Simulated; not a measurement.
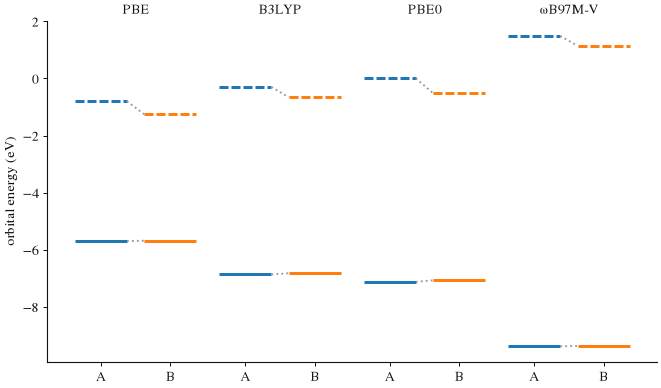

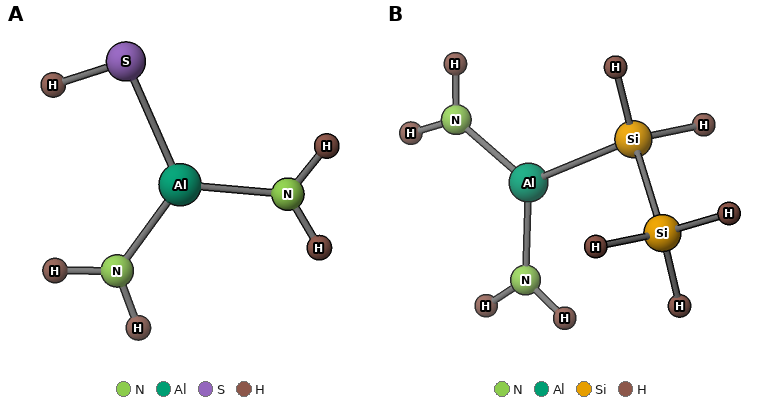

One change: A, AlN₂H₅S (SMILES [NH2][Al]([NH2])[SH]), becomes B, AlSi₂N₂H₉ (SMILES [NH2][Al]([NH2])[SiH2][SiH3]). SH on Al is replaced by Si₂H₅. HOMO (solid) and LUMO (dashed) computed in def2-TZVPP at PBE0-D4/def2-TZVP geometries, both minima by their frequencies, gas phase. Empty levels above zero depend strongly on the basis.

Question: What does the change do to HOMO and LUMO?

Answer: PBE: the HOMO hardly moves, the LUMO falls by 0.46 eV, and the separation goes from 4.90 to 4.43 eV. B3LYP: the HOMO rises by 0.04 eV, the LUMO falls by 0.36 eV, and the separation goes from 6.57 to 6.16 eV. PBE0: the HOMO rises by 0.05 eV, the LUMO falls by 0.52 eV, and the separation goes from 7.13 to 6.55 eV. ωB97M-V: the HOMO hardly moves, the LUMO falls by 0.34 eV, and the separation goes from 10.87 to 10.52 eV.

Question: Do the functionals agree on the effect?

Answer: They agree on the direction for both levels; the HOMO shift lies between 0.01 and 0.05 eV and the LUMO shift between −0.52 and −0.34 eV, while the separations themselves differ by up to 6.1 eV between functionals.

Note: one conformer of each flexible molecule.
